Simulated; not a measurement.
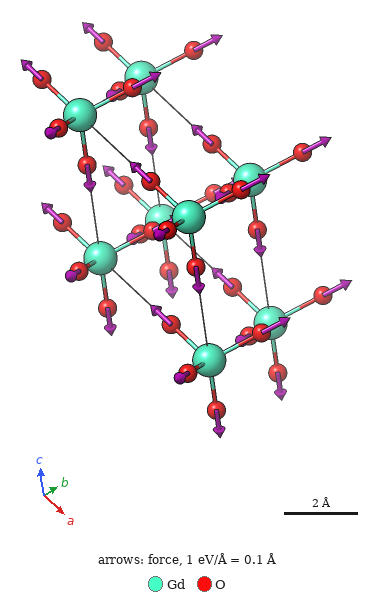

Starting geometry of solid GdO$_{4}$ (a generated structure, set up in I-43m) (coarse preliminary run) with the computed forces as purple arrows. Style: ball-and-stick. Shown: the cell of the calculation, slightly off an axis.

The calculation used an electronic-structure code, DFT PBE, scalar-relativistic, plane waves, PAW. Set-up: plane-wave cutoff 420 eV; k-point mesh 4 × 4 × 4; occupations gaussian; smearing width 0.1 eV; collinear spin; cell and atoms relaxed; force threshold 0.04 eV/Å; at most 70 steps.

What follows when this structure is relaxed?

Answer. It isn't relaxed: the largest force vector, on O atoms, is 9.26 eV/Å. The atoms end up moving mostly along the starting forces (cosine between the two patterns 1.00). The largest moves relative to the cell, 0.71 Å, are those of O atoms. Gd stays in place. The volume changes by +0.4 %, with a = b = c 4.705 → 4.711 Å (+0.1 %). Among the contacts that change: Gd–O 1.645 → 2.355 Å, Gd–O 3.060 → 2.355 Å. New near contacts form: Gd–O (3.06 → 2.36 Å). The space group (tolerance 0.01 Å) goes from I-43m (No. 217) to Im-3m (No. 229). After 6 accepted moves (7 points after the start) the energy has fallen by 1910 meV per atom. The largest force component goes from 5.3 to 0.00048 eV/Å. Pressure: 42.25 GPa at the start and −0.18 GPa at the end. At 1 point the geometry stayed and the basis and grid were re-selected for the new cell (energy shift of 0.1 meV per atom at most each time). The run may lie on a higher electronic state than the lowest, so the end point isn't shown to be the ground-state structure. The run took 53 s on 1 thread of Arm Neoverse V1, on a shared host, peak memory 0.33 GiB.
